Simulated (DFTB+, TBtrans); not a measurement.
# Benzoquinonedithiol between two carbon chains: one junction, five ways to compute it

The conductance of benzoquinonedithiol between two carbon chains at zero bias, for electrons of each energy, on one geometry, by PBE and DZP basis (SIESTA); PBE and SZ basis (SIESTA); DFTB with the mio parameters (DFTB+); GFN1-xTB (DFTB+); GFN2-xTB (DFTB+). SZ, SZP and DZP are atomic-orbital bases of growing size. Both spins are treated alike.

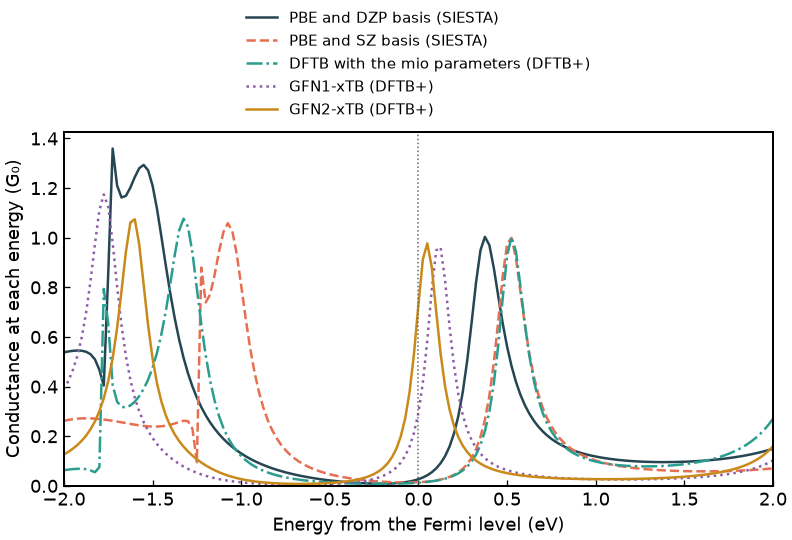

| run | conductance at the Fermi level (G₀ = 2e²/h) |
| --- | --- |
| PBE and DZP basis (SIESTA) | 0.0265 |
| PBE and SZ basis (SIESTA) | 0.0142 |
| DFTB with the mio parameters (DFTB+) | 0.0123 |
| GFN1-xTB (DFTB+) | 0.295 |
| GFN2-xTB (DFTB+) | 0.731 |

At the Fermi level the largest conductance, 0.731 G₀ (GFN2-xTB (DFTB+)), is 59 times the smallest, 0.0123 G₀ (DFTB with the mio parameters (DFTB+)). The largest difference from the first one anywhere in the window is 1.1 G₀. Peaks and dips narrower than the step between energies can be missed or misdrawn.

Wall times in the study that this comes from, which may hold more runs than are used here (HC11SO, 28 atoms, k-mesh 1×1×2, transverse mesh 1×1), on shared hosts:

| program | run | level | basis | hardware | wall time |
| --- | --- | --- | --- | --- | --- |
| TBtrans | transmission | PBE | DZP | 2 MPI ranks of Intel Xeon Platinum 8375C at 2.90GHz (Ice Lake) | 4.4 s |
| TBtrans | transmission | PBE | SZ | 2 MPI ranks of Intel Xeon Platinum 8375C at 2.90GHz (Ice Lake) | 0.95 s |
| DFTB+ | – | – | – | 2 threads of Intel Xeon Platinum 8375C at 2.90GHz (Ice Lake) | 3.5 s |
| DFTB+ | whole script | GFN1-xTB | – | 2 threads of Intel Xeon Platinum 8375C at 2.90GHz (Ice Lake) | 0.61 s |
| DFTB+ | whole script | GFN2-xTB | – | 2 threads of Intel Xeon Platinum 8375C at 2.90GHz (Ice Lake) | 0.62 s |

Each time is that of one step. Some steps read the files of earlier runs, which need not all be listed here.
